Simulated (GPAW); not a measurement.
# Fe5Si3 (bcc Fe10Si6): moments or none

Aim: find out whether Fe5Si3 (bcc Fe10Si6) carries moments when they start parallel, and what they gain.

Calculated with GPAW 26.7.0; PBE; plane waves with GPAW's PAW setups, scalar-relativistic.

### Step 1. Starting point

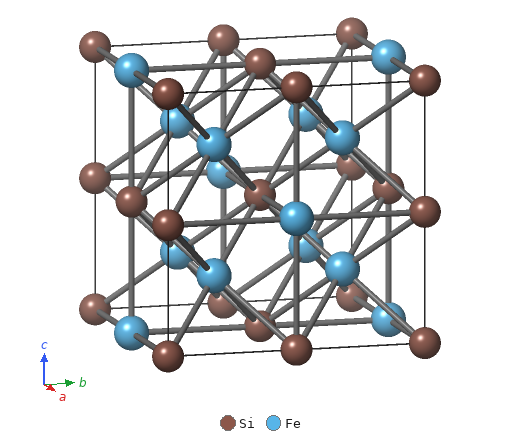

The starting structure, seen slightly off an axis (silicon brown, iron blue). Some periodic images of atoms are drawn too.

Coordinates:

```cif
data_structure
_symmetry_space_group_name_H-M 'P 1'
_symmetry_Int_Tables_number 1
_cell_length_a 5.6450
_cell_length_b 5.6450
_cell_length_c 5.6450
_cell_angle_alpha 90.000
_cell_angle_beta 90.000
_cell_angle_gamma 90.000
_cell_volume 179.88
loop_
_atom_site_label
_atom_site_type_symbol
_atom_site_fract_x
_atom_site_fract_y
_atom_site_fract_z
_atom_site_occupancy
Si1 Si 0.00000 0.00000 0.00000 1
Fe2 Fe 0.25000 0.25000 0.25000 1
Si3 Si 0.00000 0.00000 0.50000 1
Fe4 Fe 0.25000 0.25000 0.75000 1
Si5 Si 0.00000 0.50000 0.00000 1
Fe6 Fe 0.25000 0.75000 0.25000 1
Fe7 Fe 0.00000 0.50000 0.50000 1
Fe8 Fe 0.25000 0.75000 0.75000 1
Fe9 Fe 0.50000 0.00000 0.00000 1
Fe10 Fe 0.75000 0.25000 0.25000 1
Si11 Si 0.50000 0.00000 0.50000 1
Fe12 Fe 0.75000 0.25000 0.75000 1
Si13 Si 0.50000 0.50000 0.00000 1
Fe14 Fe 0.75000 0.75000 0.25000 1
Si15 Si 0.50000 0.50000 0.50000 1
Fe16 Fe 0.75000 0.75000 0.75000 1
```

The cell is a made-up one and need not be a known phase.

### Step 2. Start 1: ferro ++++++++++

Parallel moments need no larger cell; this start tests for a ferromagnetic state only.

order1.py reads:

```python
import json
import numpy as np
from ase import Atoms
from ase.parallel import paropen, parprint
from gpaw import GPAW

atoms = Atoms(['Si', 'Fe', 'Si', 'Fe', 'Si', 'Fe', 'Fe', 'Fe', 'Fe', 'Fe', 'Si', 'Fe', 'Si', 'Fe', 'Si', 'Fe'],
    cell=[[5.645, 0.0, 0.0],
         [0.0, 5.645, 0.0],
         [0.0, 0.0, 5.645]],
    scaled_positions=[[0.0, 0.0, 0.0],
         [0.25, 0.25, 0.25],
         [0.0, 0.0, 0.5],
         [0.25, 0.25, 0.75],
         [0.0, 0.5, 0.0],
         [0.25, 0.75, 0.25],
         [0.0, 0.5, 0.5],
         [0.25, 0.75, 0.75],
         [0.5, 0.0, 0.0],
         [0.75, 0.25, 0.25],
         [0.5, 0.0, 0.5],
         [0.75, 0.25, 0.75],
         [0.5, 0.5, 0.0],
         [0.75, 0.75, 0.25],
         [0.5, 0.5, 0.5],
         [0.75, 0.75, 0.75]],
    pbc=True,
    magmoms=[0.0, 2.4, 0.0, 2.4, 0.0, 2.4, 2.4, 2.4, 2.4, 2.4, 0.0, 2.4, 0.0, 2.4, 0.0, 2.4])
atoms.calc = GPAW(mode={'name': 'pw', 'ecut': 450},
    xc='PBE',
    kpts={'size': (7, 7, 7), 'gamma': True},
    occupations={'name': 'fermi-dirac', 'width': 0.05},
    convergence={'density': 1e-05, 'energy': 1e-05},
    maxiter=200,
    mixer={'name': 'pulay', 'beta': 0.04, 'nmaxold': 8, 'weight': 100},
    symmetry={'tolerance': 1e-4},
    txt='order1.txt')
e = atoms.get_potential_energy(force_consistent=True)
res = {'free_energy': e, 'energy_sigma0': atoms.get_potential_energy(), 'fermi_energy': atoms.calc.get_fermi_level()}
res['moments'] = atoms.get_magnetic_moments().tolist()
res['total'] = atoms.get_magnetic_moment()
parprint('site moments (muB):', np.round(res['moments'], 3))
parprint(f"total moment: {res['total']:.3f} muB")
parprint(f'free energy: {e:.6f} eV')
atoms.calc.write('order1.gpw')
with paropen('results.json', 'w') as f:
    json.dump(res, f)
```

Started as:

```console
> OMP_NUM_THREADS=1 mpirun -n 4 gpaw python order1.py > order1.log
```

Numbers of over 12 decimals in the logs are rounded to 6 here.

What it wrote:

```text
site moments (muB): [-0.027  0.41  -0.027  0.41  -0.027  0.41   2.544  0.41   2.544  0.41
 -0.027  0.41  -0.027  0.41  -0.027  0.41 ]
total moment: 7.957 muB
free energy: -128.126223 eV

--- order1.txt ---
Input parameters:
  mode=PW(ecut=450),
  convergence={'density': 1e-05, 'energy': 1e-05},
  kpts=MonkhorstPack(size=(7, 7, 7), gamma=True),
  maxiter=200,
  mixer=Pulay(name='pulay', nmaxold=8, beta=0.04, weight=100, sigma=0.015, g_ss=None),
  occupations=Occupations(name='fermi-dirac', width=0.05),
  symmetry=Symmetry(tolerance=0.0001),
  xc=XC(name='PBE')

Diagonalizing LCAO Hamiltonian
Converting LCAO to pw mode
    .-------------.
   /|             |
  / |             |
 *  |  Fe     Fe  |
 |  |Fe     Fe    |
 | Fe     Si      |
 Si |  FSi    Fe  |
 |  .-------------.
 | SiFe   SiFe   /
 |/             /
 Si-----Fe-----*

Atoms  # Å, Bohr magnetons
|    | symbol |        x |        y |        z |    initial magnetic moments |
|----|--------|----------|----------|----------|-----------------------------|
|  0 |     Si | 0.000000 | 0.000000 | 0.000000 | ( 0.0000,  0.0000,  0.0000) |
|  1 |     Fe | 1.411250 | 1.411250 | 1.411250 | ( 0.0000,  0.0000,  2.4000) |
|  2 |     Si | 0.000000 | 0.000000 | 2.822500 | ( 0.0000,  0.0000,  0.0000) |
|  3 |     Fe | 1.411250 | 1.411250 | 4.233750 | ( 0.0000,  0.0000,  2.4000) |
|  4 |     Si | 0.000000 | 2.822500 | 0.000000 | ( 0.0000,  0.0000,  0.0000) |
|  5 |     Fe | 1.411250 | 4.233750 | 1.411250 | ( 0.0000,  0.0000,  2.4000) |
|  6 |     Fe | 0.000000 | 2.822500 | 2.822500 | ( 0.0000,  0.0000,  2.4000) |
|  7 |     Fe | 1.411250 | 4.233750 | 4.233750 | ( 0.0000,  0.0000,  2.4000) |
|  8 |     Fe | 2.822500 | 0.000000 | 0.000000 | ( 0.0000,  0.0000,  2.4000) |
|  9 |     Fe | 4.233750 | 1.411250 | 1.411250 | ( 0.0000,  0.0000,  2.4000) |
| 10 |     Si | 2.822500 | 0.000000 | 2.822500 | ( 0.0000,  0.0000,  0.0000) |
| 11 |     Fe | 4.233750 | 1.411250 | 4.233750 | ( 0.0000,  0.0000,  2.4000) |
| 12 |     Si | 2.822500 | 2.822500 | 0.000000 | ( 0.0000,  0.0000,  0.0000) |
| 13 |     Fe | 4.233750 | 4.233750 | 1.411250 | ( 0.0000,  0.0000,  2.4000) |
| 14 |     Si | 2.822500 | 2.822500 | 2.822500 | ( 0.0000,  0.0000,  0.0000) |
| 15 |     Fe | 4.233750 | 4.233750 | 4.233750 | ( 0.0000,  0.0000,  2.4000) |

Unit cell  # Å
| periodic |        x |        y |        z |  lengths |    angles |
|----------|----------|----------|----------|----------|-----------|
|      yes | 5.645000 | 0.000000 | 0.000000 | 5.645000 | 90.000000 |
|      yes | 0.000000 | 5.645000 | 0.000000 | 5.645000 | 90.000000 |
|      yes | 0.000000 | 0.000000 | 5.645000 | 5.645000 | 90.000000 |

Number of symmetries: 16

BZ-sampling:
  Number of BZ points: 343
  Number of IBZ points: 40

  Monkhorst-Pack size: [7, 7, 7]
  Monkhorst-Pack shift: [0, 0, 0]

K-points  # in reciprocal-cell coordinates
|     |                                coordinates |     weight |
|-----|--------------------------------------------|------------|
|   0 | (  0.00000000,   0.00000000,   0.00000000) | 0.00291545 |
|   1 | (  0.00000000,   0.14285714,   0.00000000) | 0.01166181 |
|   2 | (  0.00000000,   0.14285714,   0.14285714) | 0.01166181 |
|   3 | (  0.00000000,   0.28571429,   0.00000000) | 0.01166181 |
|   4 | (  0.00000000,   0.28571429,   0.14285714) | 0.02332362 |
|   5 | (  0.00000000,   0.28571429,   0.28571429) | 0.01166181 |
|   6 | (  0.00000000,   0.42857143,   0.00000000) | 0.01166181 |
|   7 | (  0.00000000,   0.42857143,   0.14285714) | 0.02332362 |
|   8 | (  0.00000000,   0.42857143,   0.28571429) | 0.02332362 |
|   9 | (  0.00000000,   0.42857143,   0.42857143) | 0.01166181 |
| ... |                                            |            |
|  39 | (  0.42857143,   0.42857143,   0.42857143) | 0.02332362 |

Plane wave coefficients: 3916
Cutoff: 450.000000 eV

Spin-components: 2 (collinear spins)
Bands:           81
Projectors:      90
Spin-degeneracy: 1
Datatype:        complex128

Parallelization:
  kpt:    4
  domain: 1
  band:   1

Density:
  Valence electrons: 104.0
  Components: 2
  Grid points: [28 28 28]
  Charge: 0.0  # |e|

Potential:
  Grid points: [28 28 28]

species:
  Si:
    name:    Silicon
    Z:       14.0
    valence: 4
    core:    10
    charge:  0.0  # [|e|]
    compensation charges:
      type: gauss
      rc: 0.33  # [Å]
      lmax: 2
    cutoffs:
      filter: 1.86  # [Å]
      core: 2.06  # [Å]
    projectors
    | kind |    occ | energy [eV] | rcut [Å] |
    |------|--------|-------------|----------|
    |   3s |  2.000 |     -10.812 |    1.058 |
    |   3p |  2.000 |      -4.081 |    1.058 |
    |    s |        |      16.399 |    1.058 |
    |    p |        |      23.130 |    1.058 |
    |    d |        |       0.000 |    1.058 |

    Using partial waves for Si as LCAO basis

  Fe:
    name:    Iron
    Z:       26.0
    valence: 8
    core:    18
    charge:  0.0  # [|e|]
    compensation charges:
      type: gauss
      rc: 0.33  # [Å]
      lmax: 2
    cutoffs:
      filter: 2.06  # [Å]
      core: 2.67  # [Å]
    projectors
    | kind |    occ | energy [eV] | rcut [Å] |
    |------|--------|-------------|----------|
    |   4s |  2.000 |      -5.291 |    1.164 |
    |   4p |  0.000 |      -1.326 |    1.058 |
    |   3d |  6.000 |      -7.505 |    1.058 |
    |    s |        |      21.920 |    1.164 |
    |    p |        |      25.885 |    1.058 |
    |    d |        |      19.706 |    1.058 |

    Using partial waves for Fe as LCAO basis

Reference energy: -393512.611501  # eV

eigensolver:
  PPCG
  Converge bands: occupied
  niter=2

density mixing:
  Pulay-Mixer
  Linear mixing parameters: 0.04
  Old densities: 8
  Fourier metric: weight=100, sigma=0.015

occupation numbers:
  Fermi-Dirac:
    width: 0.0500  # eV

poisson solver:
  ecut: 3600.000000  # eV

xc functional:
  name: PBE with 2 nearest neighbor stencil

convergence criteria:
- Maximum integral of absolute [dens]ity change: 1e-05 electrons / valence electron
- Maximum [total energy] change in last 3 cyles: 1e-05 eV / valence electron
- Maximum integral of absolute [eigenst]ate change: 4e-08 eV^2 / valence electron
maximum number of iterations: 200

SCF iterations
|iter     |      energy | eigst |  dens |  magmom |
|---------|-------------|-------|-------|---------|
|iter:   1|       0s | -124.705256 | +0.69 |       | +24.0491|
|iter:   2|      14s | -125.265532 | -0.84 | -0.89 | +23.7648|
|iter:   3|      29s | -125.282338 | -1.78 | -0.94 | +23.2672|
|iter:   4|      43s | -126.052726 | -1.21 | -0.98 | +20.3059|
|iter:   5|      57s | -126.045668 | -2.59 | -1.13 | +20.2000|
|iter:   6|      72s | -127.328701 | -1.26 | -1.14 | +16.0993|
|iter:   7|      86s | -127.399189 | -2.56 | -1.20 | +15.9308|
|iter:   8|     101s | -127.409692 | -3.19 | -1.19 | +16.4274|
|iter:   9|     115s | -127.368040 | -3.94 | -1.16 | +16.3424|
|iter:  10|     130s | -127.300250 | -1.82 | -1.18 | +13.5678|
[... 22 iterations left out ...]
|iter:  33|     448s | -128.090500c| -7.73c| -3.74 |  +7.9725|
|iter:  34|     463s | -128.090503c| -7.05 | -3.72 |  +7.9662|
|iter:  35|     478s | -128.090504c| -7.53c| -3.91 |  +7.9618|
|iter:  36|     485s | -128.090504c| -8.23c| -4.14 |  +7.9599|
|iter:  37|     499s | -128.090506c| -7.75c| -4.25 |  +7.9593|
|iter:  38|     506s | -128.090506c| -8.93c| -4.46 |  +7.9595|
|iter:  39|     513s | -128.090506c| -8.02c| -4.45 |  +7.9598|
|iter:  40|     520s | -128.090507c| -8.36c| -4.48 |  +7.9595|
|iter:  41|     527s | -128.090507c| -7.97c| -4.57 |  +7.9576|
|iter:  42|     534s | -128.090507c| -8.25c| -5.27c|  +7.9575|

Converged in 42 steps
Energy contributions relative to reference atoms: (reference = -393512.611501)

Energy contributions:
  Kinetic:          64.110106
  Coulomb:         -43.456777
  Zero:              1.709408
  External:          0.000000
  Xc:             -150.417527
  Entropy:          -0.071433
  Spinorbit:         0.000000
  ----------------------------
  Free energy:    -128.126223
  Extrapolated:   -128.090507

dipole moment: (-50.444458, -50.444458, -50.444458)  # |e|*Ang

Total magnetic moment: (0.000000, 0.000000, 7.957490)

Local magnetic moments
|        x |        y |         z |
|----------|----------|-----------|
| 0.000000 | 0.000000 | -0.026910 |  # Si   0
| 0.000000 | 0.000000 |  0.410094 |  # Fe   1
| 0.000000 | 0.000000 | -0.026910 |  # Si   2
| 0.000000 | 0.000000 |  0.410094 |  # Fe   3
| 0.000000 | 0.000000 | -0.026910 |  # Si   4
| 0.000000 | 0.000000 |  0.410094 |  # Fe   5
| 0.000000 | 0.000000 |  2.543868 |  # Fe   6
| 0.000000 | 0.000000 |  0.410094 |  # Fe   7
| 0.000000 | 0.000000 |  2.543868 |  # Fe   8
| 0.000000 | 0.000000 |  0.410094 |  # Fe   9
| 0.000000 | 0.000000 | -0.026910 |  # Si  10
| 0.000000 | 0.000000 |  0.410094 |  # Fe  11
| 0.000000 | 0.000000 | -0.026910 |  # Si  12
| 0.000000 | 0.000000 |  0.410094 |  # Fe  13
| 0.000000 | 0.000000 | -0.026910 |  # Si  14
| 0.000000 | 0.000000 |  0.410094 |  # Fe  15

Fermi level: 11.374
Eigenvalues  # (at kpt = [0.000, 0.000, 0.000])
| band index |      eig [eV] | occ [0-1] |      eig [eV] | occ [0-1] |
|------------|---------------|-----------|---------------|-----------|
|          0 |        -1.413 |     1.000 |        -1.442 |     1.000 |
|        ... |               |           |               |           |
|         45 |         9.915 |     1.000 |        11.185 |     0.978 |
|         46 |        10.580 |     1.000 |        11.244 |     0.931 |
|         47 |        10.580 |     1.000 |        11.244 |     0.931 |
|         48 |        10.580 |     1.000 |        11.302 |     0.811 |
|         49 |        10.901 |     1.000 |        11.302 |     0.811 |
|         50 |        10.935 |     1.000 |        12.013 |     0.000 |
|         51 |        10.935 |     1.000 |        12.013 |     0.000 |
|         52 |        11.351 |     0.615 |        12.013 |     0.000 |
|         53 |        11.351 |     0.615 |        12.062 |     0.000 |
|         54 |        11.351 |     0.615 |        12.062 |     0.000 |
|         55 |        11.407 |     0.342 |        12.290 |     0.000 |
|         56 |        11.407 |     0.342 |        12.290 |     0.000 |
|         57 |        11.449 |     0.182 |        12.356 |     0.000 |
|         58 |        11.449 |     0.182 |        12.356 |     0.000 |
|         59 |        11.449 |     0.182 |        12.356 |     0.000 |
|        ... |               |           |               |           |
|         80 |        19.746 |     0.000 |        19.776 |     0.000 |

No gap
No difference between direct/indirect transitions
```

It took 9.3 min on 4 MPI ranks of Arm Neoverse V1, shared host; peak memory 1.5 GiB.

Spin moment in the augmentation sphere by atom:

```
atom  spin moment in the augmentation sphere (μB)
 Si1                                        -0.03
 Fe2                                         0.41
 Si3                                        -0.03
 Fe4                                         0.41
 Si5                                        -0.03
 Fe6                                         0.41
 Fe7                                         2.54
 Fe8                                         0.41
 Fe9                                         2.54
Fe10                                         0.41
Si11                                        -0.03
Fe12                                         0.41
Si13                                        -0.03
Fe14                                         0.41
Si15                                        -0.03
Fe16                                         0.41
```

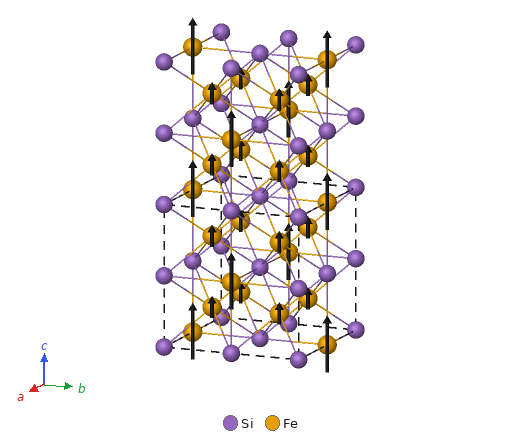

Spin moment in the augmentation sphere as arrows, the longest 2.54 μB. Up and down stand for the sign. Arrows give size and sign along the axis of quantisation, drawn up and down the page. Each arrow also spans its atom, so small moments look longer than they are. 1×1×2 cells are drawn. Some periodic images of atoms are drawn too.

Read from the output:

- magnetization: 7.957 μB
- final state: ferromagnetic

After 42 cycles the largest moment stands at 2.54 μB.

(Part 1 of 2 ends here.)

[Logs and program files are shortened in this print: banners, set-up blocks, solver, clock and traceback lines can be left out without a mark of their own.]

[Logs are printed without paths, hosts, clocks, repeated set-up lines and the standing remarks that a program may print on its own settings, such as how far it seeks lower states.]

[Hosts, paths, dates, database ids (printed as entryN), source tags and the programs' standing remarks are cut or masked in the printed files.]

[Where a cell is said to come from a database of computed structures, the database is the Materials Project.]
